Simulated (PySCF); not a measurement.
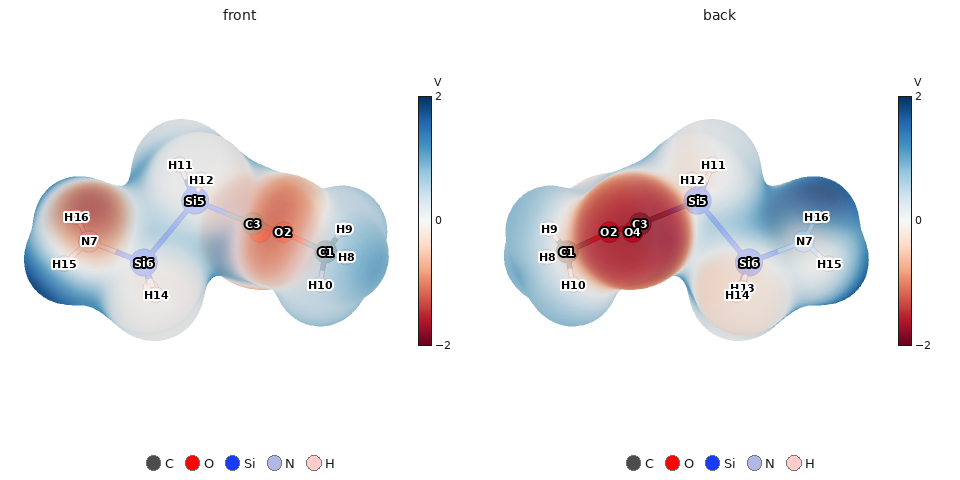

Figure. C2H9NO2Si2 (SMILES COC(=O)[SiH2][SiH2]N). The molecular electrostatic potential painted on the density surface at 0.002 e/bohr³, seen from the front and from behind; red is negative and blue positive.

Geometry: PBE0-D3(BJ)/def2-SVP.

The calculation used PySCF, PBE0/pcSseg-1, SCF density, gas phase, non-relativistic.

```xyz
16

C     3.2312   -0.8553    0.0270
O     2.0935   -0.1136    0.4457
C     1.2486    0.2637   -0.5237
O     1.4238    0.0078   -1.6873
Si   -0.3159    1.1726    0.1448
Si   -2.0602   -0.3949    0.1420
N    -3.5461    0.4446    0.4594
H     3.7901   -1.1019    0.9370
H     3.8570   -0.2597   -0.6540
H     2.9277   -1.7737   -0.4969
H    -0.6005    2.2835   -0.8128
H    -0.0697    1.7368    1.5051
H    -1.9725   -1.1560   -1.1515
H    -1.8522   -1.3823    1.2455
H    -4.3660   -0.0911    0.7247
H    -3.8106    1.2190   -0.1399
```

Describe the electrostatic potential map.

Answer. The most negative region (about −1.7 V) lies over O4, the most positive (about +1.8 V) over H15 and H16. O4 is a likely acceptor of a hydrogen bond.

How polar is the molecule by this calculation?

Answer. Its dipole moment is 1.50 D.

The PBE0/pcSseg-1 NMR shielding run behind this (16 atoms in its input) needed 54 s of wall time on one thread of Arm Neoverse N1, with a peak memory of 0.85 GiB. The host was shared with other jobs.
